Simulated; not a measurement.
**Molecular dynamics, with input and output: SiN2H8ClF (part 3 of 5)**

Continued. System: SiN2H8ClF. Method: UKS PBE0/STO-3G. It belongs to a series of runs on one base structure; here: dynamics from the start.

Geometry of the input (Å):
```
Si -0.5298  0.7169  1.3982
F  -1.2408  -0.9548  0.5575
H  -1.5928  1.3138  0.6152
H  -0.3338  -0.1629  2.5308
Cl 0.2489  2.4732  2.2064
H  0.6208  -0.2597  -0.9885
N  1.0931  0.4187  0.0693
H  -0.8961  -1.1657  -0.5806
N  -0.1873  -1.0520  -1.7039
H  1.4992  1.3120  -0.1685
H  1.7931  -0.1426  0.5326
H  0.2148  -1.9148  -2.0294
H  -0.6894  -0.5820  -2.4389
```

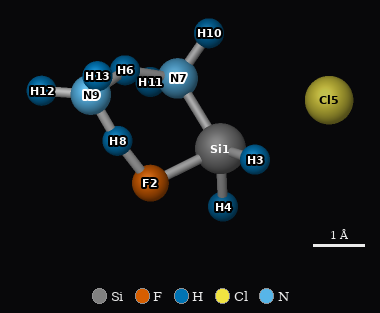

Figure 1. The geometry at step 47 of the log (ball-and-stick view, seen at a tilt; atoms are numbered from 1 in the order of the input).

### Trajectory as extended XYZ, continued
```
13
Properties=species:S:1:pos:R:3:forces:R:3 step=23 time_fs=11.5 energy=-25909.35176 temperature=1453.4
Si   -0.5264    0.5770    1.2674   -0.1093   1.6703  -0.2221
F    -1.1808   -0.9202    0.5789    0.2106  -0.1615  -1.1151
H    -1.6577    1.3857    0.7861    0.2773  -0.5819  -0.0340
H    -0.3743    0.0820    2.5879   -0.3003  -1.0201   0.4678
Cl    0.2807    2.5621    2.2501    0.1254  -0.9680  -1.0501
H     0.5353   -0.1102   -1.1049    0.3762  -2.4016   0.9617
N     0.9518    0.3497    0.1342    0.8086   1.9503   0.5501
H    -0.8570   -1.1103   -0.6657    0.5885   0.3223   0.2670
N    -0.1820   -1.0089   -1.6754   -0.8121   0.3609   0.1496
H     1.4231    1.2970    0.0878   -0.6632   0.2352  -0.4625
H     1.7082   -0.0731    0.7593   -0.7138  -0.8951  -0.9453
H     0.1210   -1.9525   -2.0849    0.5183   1.0316   1.1370
H    -0.7367   -0.6437   -2.4867   -0.3063   0.4575   0.2960
13
Properties=species:S:1:pos:R:3:forces:R:3 step=26 time_fs=13.0 energy=-25908.99310 temperature=1204.9
Si   -0.5258    0.5543    1.2443    0.2640   2.6827   2.0577
F    -1.1675   -0.9105    0.5781   -0.4479  -1.1606  -1.3099
H    -1.6450    1.3849    0.8377   -0.0999  -0.4818  -0.3930
H    -0.4157    0.0791    2.6082   -0.3196  -0.7922  -0.3324
Cl    0.2854    2.5725    2.2538    0.0804  -1.1202  -1.0739
H     0.5043   -0.1042   -1.1639    0.4981  -2.6120   1.2059
N     0.9221    0.3434    0.1527    3.5163   3.0325  -0.0030
H    -0.8860   -1.1211   -0.6194    1.0723   0.6984  -0.0876
N    -0.1776   -0.9969   -1.6582   -2.4555   0.0867  -1.6768
H     1.4438    1.3200    0.0508   -1.7084  -1.5493   0.1223
H     1.7191   -0.0942    0.7668   -1.6006  -0.2224  -1.3740
H     0.1166   -1.9677   -2.0629    0.4979   1.8315   1.1943
H    -0.7562   -0.6149   -2.5048    0.7028  -0.3934   1.6705
13
Properties=species:S:1:pos:R:3:forces:R:3 step=28 time_fs=14.0 energy=-25908.88849 temperature=1131.8
Si   -0.5253    0.5403    1.2297    0.4430   3.2808   3.5415
F    -1.1589   -0.9048    0.5767   -0.8559  -1.8192  -1.4297
H    -1.6372    1.3785    0.8679   -0.3626  -0.3503  -0.6094
H    -0.4471    0.0673    2.6189   -0.2782  -0.6146  -0.8247
Cl    0.2886    2.5790    2.2559    0.0399  -1.2218  -1.0800
H     0.4895   -0.1312   -1.1891    0.6628  -2.2090   1.2963
N     0.9050    0.3418    0.1650    4.3134   3.0066  -0.6724
H    -0.8932   -1.1205   -0.5891    1.1865   0.8097  -0.2672
N    -0.1766   -0.9888   -1.6480   -3.1903   0.0006  -2.0110
H     1.4385    1.3191    0.0268   -1.8982  -1.8920   0.4150
H     1.7084   -0.1119    0.7559   -1.6272  -0.0134  -1.2070
H     0.1196   -1.9570   -2.0341    0.6086   1.6449   0.9436
H    -0.7622   -0.5993   -2.4987    0.9583  -0.6223   1.9050
13
Properties=species:S:1:pos:R:3:forces:R:3 step=31 time_fs=15.5 energy=-25909.02179 temperature=1221.7
Si   -0.5243    0.5215    1.2102    0.4785   4.1326   5.2551
F    -1.1468   -0.8979    0.5732   -1.3637  -2.6937  -1.5701
H    -1.6325    1.3630    0.9018   -0.6267  -0.1614  -0.8416
H    -0.4989    0.0390    2.6194   -0.1299  -0.3863  -1.2265
Cl    0.2934    2.5881    2.2584   -0.0357  -1.3822  -1.0871
H     0.4802   -0.2083   -1.2032    1.1716  -0.7115   1.5083
N     0.8849    0.3430    0.1826    3.7444   2.0739  -1.7795
H    -0.8829   -1.1051   -0.5489    1.0504   0.7270  -0.5026
N    -0.1794   -0.9767   -1.6351   -3.7061  -0.2673  -1.2514
H     1.3976    1.2855   -0.0015   -1.3348  -1.1001   0.5296
H     1.6650   -0.1390    0.7195   -0.7478  -0.1789  -0.4073
H     0.1356   -1.9141   -1.9753    0.8749   0.3279   0.2390
H    -0.7547   -0.5866   -2.4569    0.6250  -0.3800   1.1342
13
Properties=species:S:1:pos:R:3:forces:R:3 step=34 time_fs=17.0 energy=-25908.92522 temperature=1153.3
Si   -0.5229    0.5058    1.1947    0.0689   4.9392   6.1643
F    -1.1363   -0.8941    0.5680   -1.6954  -3.3138  -1.6189
H    -1.6408    1.3438    0.9178   -0.6024  -0.0856  -0.9325
H    -0.5534    0.0023    2.5943    0.0857  -0.2301  -1.1057
Cl    0.2981    2.5964    2.2604   -0.1224  -1.5615  -1.1075
H     0.4962   -0.3000   -1.1848    1.5704   1.1369   1.6919
N     0.8704    0.3473    0.1974    1.4528  -0.0293  -2.4153
H    -0.8506   -1.0746   -0.5196    0.6166   0.3705  -0.7500
N    -0.1877   -0.9651   -1.6241   -2.8682  -1.0079   0.8616
H     1.3298    1.2309   -0.0194    0.2777   1.3284   0.0748
H     1.6067   -0.1708    0.6748    0.8013  -0.7669   0.5928
H     0.1703   -1.8648   -1.9115    0.9570  -1.3334  -0.5350
H    -0.7351   -0.5809   -2.3929   -0.5420   0.5537  -0.9205
13
Properties=species:S:1:pos:R:3:forces:R:3 step=36 time_fs=18.0 energy=-25908.67152 temperature=978.2
Si   -0.5219    0.4975    1.1869   -0.5146   5.4058   6.3744
F    -1.1304   -0.8937    0.5635   -1.8019  -3.5378  -1.5878
H    -1.6536    1.3299    0.9174   -0.4213  -0.1018  -0.9178
H    -0.5890   -0.0251    2.5641    0.2359  -0.1671  -0.7327
Cl    0.3013    2.6014    2.2613   -0.1828  -1.6889  -1.1306
H     0.5248   -0.3502   -1.1527    1.1029   1.7768   1.4185
N     0.8622    0.3504    0.2052    0.3133  -1.6889  -2.3601
H    -0.8210   -1.0493   -0.5086    0.2143   0.0333  -0.9153
N    -0.1957   -0.9581   -1.6162   -1.1266  -1.7096   2.3763
H     1.2855    1.2067   -0.0297    1.4084   2.9781  -0.3680
H     1.5751   -0.2001    0.6506    1.4547  -0.8913   0.8955
H     0.2046   -1.8454   -1.8743    0.5664  -1.5807  -0.8124
H    -0.7267   -0.5719   -2.3582   -1.2486   1.1722  -2.2400
13
Properties=species:S:1:pos:R:3:forces:R:3 step=39 time_fs=19.5 energy=-25908.51367 temperature=864.5
Si   -0.5209    0.4884    1.1794   -1.7549   5.8439   6.2573
F    -1.1231   -0.8963    0.5552   -1.7943  -3.5828  -1.4837
H    -1.6796    1.3070    0.9006   -0.0107  -0.1498  -0.8052
H    -0.6377   -0.0692    2.5076    0.4213  -0.1207   0.1499
Cl    0.3059    2.6081    2.2620   -0.2710  -1.8714  -1.1727
H     0.5839   -0.3936   -1.0812   -0.5284   1.9111   0.4566
N     0.8506    0.3527    0.2140    1.6295  -2.0711  -2.4431
H    -0.7742   -1.0119   -0.5089   -0.5067  -0.4995  -0.9881
N    -0.2089   -0.9500   -1.6013    1.4954  -2.1440   2.3806
H     1.2447    1.2228   -0.0515    1.5440   2.2851  -0.1710
H     1.5529   -0.2582    0.6295    1.1185   0.0253   0.5598
H     0.2635   -1.8420   -1.8330   -0.6735  -0.4584  -0.8548
H    -0.7355   -0.5379   -2.3458   -0.6691   0.8322  -1.8857
13
Properties=species:S:1:pos:R:3:forces:R:3 step=41 time_fs=20.5 energy=-25908.37835 temperature=768.6
Si   -0.5209    0.4849    1.1771   -2.6268   5.8637   5.9751
F    -1.1195   -0.9004    0.5488   -1.7002  -3.4448  -1.3935
H    -1.6975    1.2901    0.8795    0.2679  -0.1482  -0.6863
H    -0.6655   -0.1000    2.4704    0.5053  -0.0931   0.7843
Cl    0.3088    2.6119    2.2621   -0.3265  -1.9812  -1.2043
H     0.6194   -0.3997   -1.0266   -1.4509   1.8595  -0.1073
N     0.8441    0.3525    0.2177    3.6702  -1.0086  -2.8884
H    -0.7482   -0.9922   -0.5207   -1.0350  -0.8022  -0.7674
N    -0.2166   -0.9464   -1.5892    2.3322  -1.7293   0.7941
H     1.2360    1.2624   -0.0685    0.8614   0.1975   0.5001
H     1.5522   -0.2981    0.6227    0.4834   0.9789   0.1947
H     0.2966   -1.8470   -1.8158   -1.4305   0.4208  -0.7816
H    -0.7505   -0.5046   -2.3609    0.4494  -0.1129  -0.4195
13
Properties=species:S:1:pos:R:3:forces:R:3 step=44 time_fs=22.0 energy=-25908.00680 temperature=512.4
Si   -0.5227    0.4834    1.1775   -3.6044   5.3791   5.4375
F    -1.1156   -0.9097    0.5378   -1.5156  -3.0509  -1.1381
H    -1.7191    1.2622    0.8362    0.5720  -0.0566  -0.4763
H    -0.6978   -0.1478    2.4301    0.5916   0.0388   1.3961
Cl    0.3131    2.6166    2.2617   -0.4068  -2.1286  -1.2548
H     0.6453   -0.3760   -0.9476   -2.0835   1.6418  -0.5718
N     0.8393    0.3511    0.2195    5.7524   0.3486  -3.3617
H    -0.7291   -0.9776   -0.5507   -1.7322  -1.0851  -0.0318
N    -0.2252   -0.9430   -1.5706    2.7957  -0.6522  -1.8771
H     1.2369    1.3203   -0.0834    0.0984  -2.0902   1.2314
H     1.5584   -0.3383    0.6155   -0.1454   1.9122  -0.0617
H     0.3196   -1.8457   -1.8036   -1.8661   1.0213  -0.6489
H    -0.7624   -0.4593   -2.3872    1.5439  -1.2782   1.3572
13
Properties=species:S:1:pos:R:3:forces:R:3 step=47 time_fs=23.5 energy=-25908.17596 temperature=631.1
Si   -0.5272    0.4859    1.1820   -3.8890   4.3249   4.9551
F    -1.1134   -0.9225    0.5255   -1.4063  -2.5286  -0.5828
H    -1.7286    1.2333    0.7825    0.6715   0.1248  -0.2723
H    -0.7174   -0.1943    2.4187    0.6604   0.3567   1.3080
Cl    0.3172    2.6199    2.2605   -0.4909  -2.2557  -1.2973
H     0.6276   -0.3175   -0.8805   -2.0079   1.0155  -0.8441
N     0.8433    0.3502    0.2162    5.6757   1.0179  -3.0561
H    -0.7466   -0.9860   -0.5816   -1.9278  -1.1039   0.5793
N    -0.2295   -0.9406   -1.5547    2.6387   0.5906  -3.1536
H     1.2409    1.3364   -0.0730   -0.0016  -2.4202   1.2545
H     1.5627   -0.3390    0.6076   -0.0719   1.8344   0.0332
H     0.3039   -1.8242   -1.8055   -1.3510   0.5593  -0.6153
H    -0.7430   -0.4400   -2.3866    1.5001  -1.5157   1.6915
13
Properties=species:S:1:pos:R:3:forces:R:3 step=49 time_fs=24.5 energy=-25908.61951 temperature=939.0
Si   -0.5319    0.4896    1.1872   -3.6416   3.4509   4.6510
F    -1.1128   -0.9327    0.5169   -1.4137  -2.1662  -0.0275
H    -1.7271    1.2152    0.7432    0.6251   0.2679  -0.1596
H    -0.7227   -0.2216    2.4269    0.6847   0.6314   0.9303
Cl    0.3197    2.6214    2.2592   -0.5526  -2.3273  -1.3144
H     0.5916   -0.2656   -0.8456   -1.6548   0.2902  -1.0799
N     0.8508    0.3504    0.2113    4.4363   1.1542  -2.3591
H    -0.7809   -1.0047   -0.5961   -1.5731  -0.9491   0.5020
N    -0.2300   -0.9386   -1.5467    2.1615   1.3414  -2.5598
H     1.2437    1.3187   -0.0510    0.2758  -1.5780   0.9137
H     1.5645   -0.3173    0.6026    0.3343   1.2229   0.2186
H     0.2766   -1.8024   -1.8142   -0.5671  -0.2789  -0.6975
H    -0.7120   -0.4449   -2.3664    0.8851  -1.0596   0.9824
13
Properties=species:S:1:pos:R:3:forces:R:3 step=52 time_fs=26.0 energy=-25909.02694 temperature=1223.3
Si   -0.5412    0.4971    1.1980   -2.7203   2.1767   4.0794
F    -1.1134   -0.9499    0.5041   -1.5125  -1.6709   0.9293
H    -1.7139    1.1934    0.6816    0.4399   0.4659  -0.0321
H    -0.7184   -0.2503    2.4544    0.6433   0.9871   0.2180
Cl    0.3232    2.6224    2.2567   -0.6511  -2.4013  -1.3162
H     0.5098   -0.1852   -0.8135   -0.6992  -1.0236  -1.4273
N     0.8673    0.3520    0.2012    1.3971   0.5179  -0.8550
H    -0.8584   -1.0489   -0.6105   -0.4536  -0.4575  -0.1573
N    -0.2282   -0.9339   -1.5375    1.4053   1.3956   0.1506
H     1.2547    1.2694   -0.0035    1.1323   1.1335   0.0662
H     1.5751   -0.2660    0.5996    1.1135  -0.1674   0.5357
H     0.2281   -1.7777   -1.8401    0.6369  -1.4824  -0.7648
H    -0.6531   -0.4680   -2.3237   -0.7317   0.5264  -1.4267
13
Properties=species:S:1:pos:R:3:forces:R:3 step=54 time_fs=27.0 energy=-25908.98392 temperature=1197.1
Si   -0.5486    0.5032    1.2069   -1.8884   1.4762   3.5571
F    -1.1147   -0.9625    0.4961   -1.5799  -1.3911   1.4740
H    -1.6996    1.1841    0.6400    0.2904   0.5592   0.0396
H    -0.7078   -0.2582    2.4764    0.5517   1.1184  -0.1814
Cl    0.3253    2.6223    2.2545   -0.7156  -2.4153  -1.2980
H     0.4456   -0.1420   -0.8085    0.1870  -1.7143  -1.4240
N     0.8799    0.3537    0.1936   -0.3267  -0.0849   0.0335
H    -0.9170   -1.0845   -0.6209    0.3336  -0.0211  -0.4817
N    -0.2257   -0.9296   -1.5316    0.9606   0.4870   1.3701
H     1.2742    1.2460    0.0303    1.5653   2.7884  -0.3564
H     1.5942   -0.2317    0.6036    1.2689  -0.8793   0.5856
H     0.2017   -1.7771   -1.8663    0.9512  -1.4075  -0.4852
H    -0.6201   -0.4795   -2.3086   -1.5982   1.4842  -2.8332
13
Properties=species:S:1:pos:R:3:forces:R:3 step=57 time_fs=28.5 energy=-25909.01916 temperature=1219.4
Si   -0.5608    0.5131    1.2225   -0.5944   0.7558   2.4998
F    -1.1182   -0.9827    0.4856   -1.6160  -1.0283   1.9294
H    -1.6734    1.1803    0.5785    0.1145   0.6008   0.1720
H    -0.6824   -0.2499    2.5054    0.3336   1.1068  -0.5015
Cl    0.3281    2.6209    2.2506   -0.8001  -2.3711  -1.2397
H     0.3557   -0.1087   -0.8256    1.6312  -2.0358  -0.9141
N     0.8983    0.3561    0.1823   -0.3121   0.8794   0.8890
H    -0.9974   -1.1370   -0.6449    1.1575   0.6170  -0.3723
N    -0.2210   -0.9226   -1.5213   -0.6666  -0.6787  -0.9628
H     1.3300    1.2594    0.0747    0.7670   2.0605  -0.3296
H     1.6439   -0.1961    0.6192    0.4243  -0.9538   0.1675
H     0.1784   -1.7981   -1.9123    0.7498   0.0123   0.4275
H    -0.5984   -0.4710   -2.3345   -1.1888   1.0351  -1.7652
13
Properties=species:S:1:pos:R:3:forces:R:3 step=59 time_fs=29.5 energy=-25908.94985 temperature=1170.2
Si   -0.5693    0.5201    1.2341    0.1920   0.5140   1.5918
F    -1.1215   -0.9969    0.4797   -1.5903  -0.7890   2.0163
H    -1.6542    1.1849    0.5395    0.0559   0.5516   0.2959
H    -0.6612   -0.2311    2.5191    0.1572   0.9556  -0.4957
Cl    0.3297    2.6192    2.2476   -0.8462  -2.3074  -1.1861
H     0.3133   -0.1104   -0.8487    2.4278  -1.7115  -0.3423
N     0.9103    0.3584    0.1754    0.8918   2.2385   1.3845
H    -1.0381   -1.1654   -0.6656    1.4580   0.9560  -0.0008
N    -0.2182   -0.9185   -1.5150   -2.1047  -1.0925  -3.9936
H     1.3778    1.2947    0.1001   -0.3796   0.2243  -0.1933
H     1.6834   -0.1839    0.6322   -0.4895  -0.5739  -0.2598
H     0.1723   -1.8142   -1.9392    0.5601   0.9848   1.0066
H    -0.5991   -0.4521   -2.3750   -0.3327   0.0495   0.1764
13
Properties=species:S:1:pos:R:3:forces:R:3 step=62 time_fs=31.0 energy=-25908.61718 temperature=941.2
Si   -0.5818    0.5310    1.2523    1.1718   0.4406  -0.0481
F    -1.1280   -1.0188    0.4728   -1.4799  -0.3640   2.0355
H    -1.6246    1.2014    0.4866    0.0394   0.3831   0.5277
H    -0.6271   -0.1867    2.5315   -0.1038   0.5438  -0.1781
Cl    0.3317    2.6154    2.2425   -0.8964  -2.1908  -1.1033
H     0.2946   -0.1414   -0.8875    3.0887  -0.6682   0.5986
N     0.9296    0.3649    0.1670    2.1591   3.2992   2.0096
H    -1.0728   -1.1903   -0.6952    1.6273   1.2598   0.6478
N    -0.2170   -0.9137   -1.5112   -3.5611  -1.6135  -7.1576
H     1.4400    1.3474    0.1349   -1.5823  -1.6866  -0.1839
H     1.7318   -0.1746    0.6462   -1.4386  -0.0732  -0.6493
H     0.1730   -1.8194   -1.9607    0.4626   1.5532   1.3749
H    -0.6042   -0.4247   -2.4284    0.5133  -0.8833   2.1261
13
Properties=species:S:1:pos:R:3:forces:R:3 step=65 time_fs=32.5 energy=-25908.73655 temperature=1024.8
Si   -0.5934    0.5421    1.2705    1.8841   0.5130  -1.7991
F    -1.1362   -1.0411    0.4683   -1.2788   0.1915   2.1437
H    -1.5940    1.2261    0.4452    0.0359   0.1695   0.7516
H    -0.5952   -0.1307    2.5404   -0.3049   0.0213   0.3592
Cl    0.3331    2.6102    2.2367   -0.9149  -2.0745  -1.0384
H     0.3409   -0.1872   -0.9141    2.7392   0.1432   1.0376
N     0.9521    0.3764    0.1617    1.8285   2.9831   2.2210
H    -1.0729   -1.1886   -0.7113    1.5093   1.2568   1.0834
N    -0.2211   -0.9114   -1.5181   -3.4630  -1.1768  -7.1542
H     1.4697    1.3666    0.1654   -1.7605  -1.9098  -0.3222
H     1.7508   -0.1678    0.6471   -1.4527  -0.0179  -0.5487
H     0.1840   -1.7933   -1.9538    0.5661   0.8031   0.9781
H    -0.5995   -0.4148   -2.4389    0.6117  -0.9024   2.2879
13
Properties=species:S:1:pos:R:3:forces:R:3 step=67 time_fs=33.5 energy=-25909.08414 temperature=1265.1
Si   -0.6003    0.5498    1.2819    2.2277   0.5084  -2.7875
F    -1.1425   -1.0559    0.4667   -1.0924   0.6334   2.3193
H    -1.5732    1.2448    0.4262   -0.0003   0.0429   0.8499
H    -0.5772   -0.0924    2.5499   -0.3926  -0.2852   0.6688
Cl    0.3338    2.6061    2.2325   -0.9054  -2.0026  -1.0105
H     0.4049   -0.2172   -0.9201    1.7197   0.2530   0.7999
N     0.9686    0.3866    0.1601    0.7137   2.0635   2.0739
H    -1.0548   -1.1724   -0.7096    1.2992   1.0771   1.1481
N    -0.2269   -0.9109   -1.5289   -2.2696  -0.2174  -5.1292
H     1.4688    1.3568    0.1821   -1.3201  -1.1427  -0.4243
H     1.7461   -0.1635    0.6410   -0.9615  -0.2424  -0.2191
H     0.1979   -1.7653   -1.9370    0.7152  -0.2857   0.3581
H    -0.5892   -0.4190   -2.4188    0.2664  -0.4023   1.3525
13
Properties=species:S:1:pos:R:3:forces:R:3 step=70 time_fs=35.0 energy=-25909.24746 temperature=1378.3
Si   -0.6093    0.5616    1.2972    2.6241   0.2858  -3.5776
F    -1.1529   -1.0775    0.4664   -0.7462   1.3478   2.7108
H    -1.5423    1.2734    0.4131   -0.1405  -0.0821   0.8670
H    -0.5575   -0.0405    2.5764   -0.4798  -0.5324   0.7602
Cl    0.3343    2.5989    2.2257   -0.8614  -1.8945  -0.9837
H     0.5272   -0.2574   -0.9163   -0.4046   0.4276   0.1338
N     0.9941    0.4042    0.1602   -1.8626  -0.5154   1.4973
H    -1.0051   -1.1298   -0.6871    0.8650   0.6076   0.8441
N    -0.2379   -0.9103   -1.5509    0.8332   0.2593  -0.2717
H     1.4466    1.3267    0.1994    0.0925   1.2895  -0.4715
H     1.7242   -0.1624    0.6294    0.1590  -0.7300   0.4964
H     0.2318   -1.7314   -1.9072    0.7084  -1.5819  -0.4920
H    -0.5712   -0.4294   -2.3704   -0.7873   1.1188  -1.5131
```

Run time: the PBE0/STO-3G dynamics run behind this (13 atoms in its input) took 11 min on one thread of Arm Neoverse V1. Launch command: `dft run input.yaml --threads 1 --pin off --max-ram 2048MiB --backend cpu --events-out ev --progress --plain --runs-dir out`. The host was shared, and the program was a development build.
